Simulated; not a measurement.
Single-point calculation of SiN$_{2}$H$_{6}$O

System: SiN$_{2}$H$_{6}$O, SMILES N[SiH](N)O.
Method: B3LYP/def2-SVP, RKS.

The geometry was optimised with r2SCAN/def2-SVP.

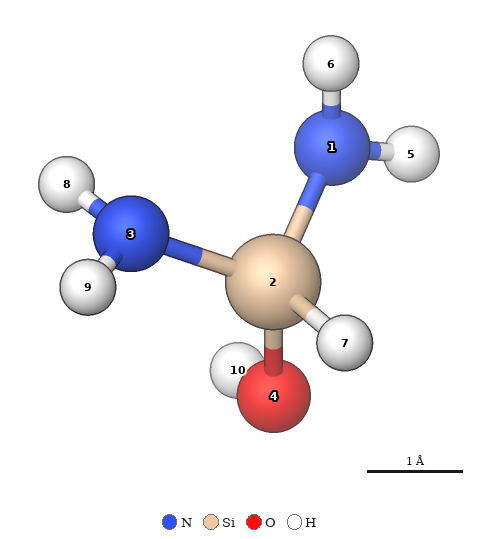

**Figure 1.** The input geometry (ball-and-stick view, seen at a tilt; atoms are numbered from 1 in the order of the input). Bond lengths as drawn: H–N 1.01 to 1.02 Å, H–O 0.97 Å, H–Si 1.49 Å, N–Si 1.72 to 1.73 Å and O–Si 1.67 Å.

The input:
```yaml
crystal:
  periodic: [false, false, false]
  atoms:
    - {symbol: "N", position_ang: [-0.784962, 1.216423, -0.155487]}
    - {symbol: Si, position_ang: [0.497708, 0.085808, 0.093821]}
    - {symbol: N, position_ang: [-0.256412, -1.250880, 0.872477]}
    - {symbol: O, position_ang: [1.218334, -0.128970, -1.400028]}
    - {symbol: H, position_ang: [-0.612666, 2.054256, -0.702911]}
    - {symbol: H, position_ang: [-1.425222, 1.414729, 0.607604]}
    - {symbol: H, position_ang: [1.658322, 0.447113, 0.951526]}
    - {symbol: H, position_ang: [-1.114441, -1.654459, 0.509256]}
    - {symbol: H, position_ang: [0.304336, -1.949252, 1.349525]}
    - {symbol: H, position_ang: [0.598303, -0.285868, -2.122884]}
basis:
  gaussian: {orbitals: def2-SVP}
hamiltonian: {xc: {name: B3LYP}}
```

Hardware: 1 thread of Arm Neoverse V2, 112 GiB of memory available, shared host.

Command:
```bash
dft run molecule.yaml --threads 1 --pin off --max-ram 3480MiB --events-out events.jsonl --progress --plain --runs-dir runs
```

Output:
```
Functional definition: B3LYP
  name "B3LYP"
  parameter a0 = 0.2
  parameter ax = 0.72
  parameter ac = 0.81
  exchange = (1 - a0 - ax)*slater_x + ax*b88_x + a0*exact_x
  correlation = (1 - ac)*vwn_rpa_c + ac*lyp_c
1031 factors; their error is unknown
mean field evaluation 1: about -12985.6105 eV, gradient 8.6e1 eV
mean field evaluation 2: about -12970.5605 eV, gradient 1.2e2 eV
mean field evaluation 4: about -12999.3154 eV, gradient 3.2e0 eV
mean field evaluation 8: about -12999.3381 eV, gradient 2.8e-2 eV
mean field evaluation 16: about -12999.3646 eV, gradient 3.3e-5 eV
mean field -12999.36455237 eV, -477.7178360138 hartree, gradient 3.3e-5 eV, S^2 0.000000; 0 other end points of the search recorded, 0 dependent functions left out
reference -12999.36479976 eV, -477.7178451053 hartree; 21, 21 occupied and 69, 69 virtual orbitals, 1031 factors
Total energy: -12999.36479976 eV, -477.7178451053 hartree
```

Summary:

- outcome: converged
- total energy: −477.717845 hartree
- basis functions: 90
- SCF solution under orbital rotations: stable
- wall time: 2.6 s
- peak memory: 0.16 GiB
